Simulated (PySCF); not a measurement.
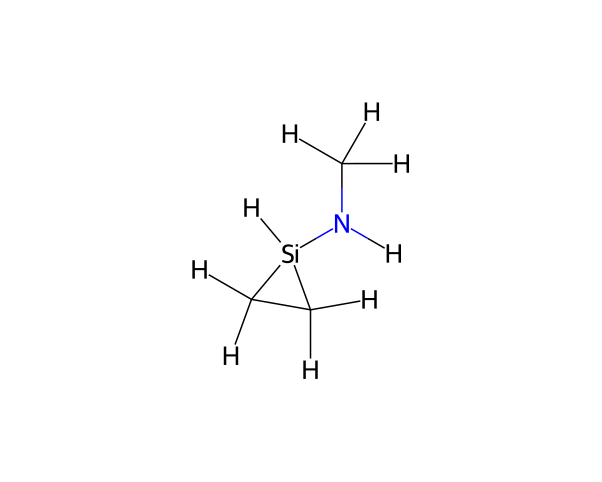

Figure made from data computed with PySCF.

> Write the SMILES.

CN[SiH]1CC1

> What is the molecular formula?

C3H9NSi.

> An optimisation with PBE0-D3(BJ)/def2-SVP gave a structure of which point group?

C1. Other conformers may differ.

Time and hardware: the PBE0-D3(BJ)/def2-SVP geometry optimisation behind this took 47 s of wall time on one thread of Arm Neoverse V1. Shared host.
